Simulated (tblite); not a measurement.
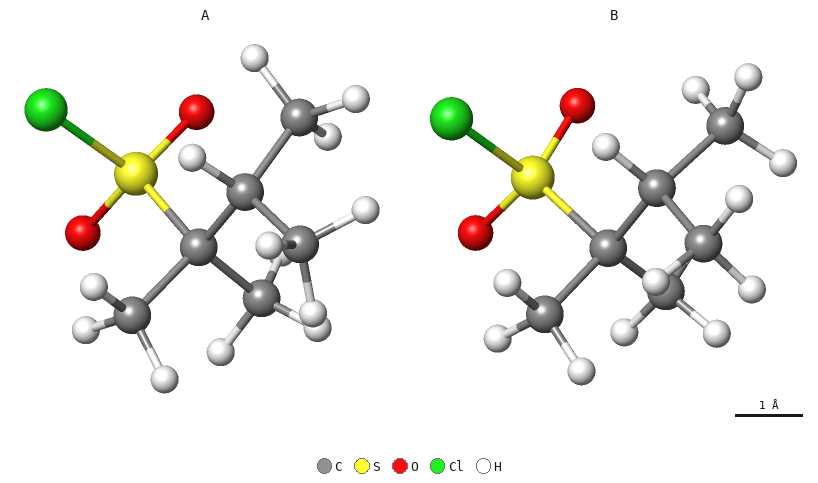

Two geometries of C6H13ClO2S, drawn at one scale. One is the start of a relaxation, the other its converged end. Style: ball-and-stick. Shown from a free direction.

Theory: GFN2-xTB geometry optimisation, gas phase (tblite). 

Question: Which one is relaxed?

Answer: Structure B is the relaxed one. The energy falls by 24.6 kcal/mol in 113 geometry steps. The atom that moves furthest after the best rigid fit is an H atom (1.01 Å). Largest moves by element: H 1.01 Å, O 0.44 Å, C 0.29 Å, Cl 0.20 Å, S 0.19 Å. Among the contacts that change: C–S 1.776 → 1.852 Å, O–S 1.504 → 1.430 Å, O–S 1.475 → 1.429 Å, C–C 1.486 → 1.528 Å. Among the angles between lasting bonds that change: O–S–Cl 113.9° → 105.7°, C–C–H 103.7° → 109.3°, H–C–H 114.5° → 109.1°. Groups turn about C–C by about 45°, C–C by about 40°. The run took 1.3 s on 1 thread of Arm Neoverse V1, on a shared host.
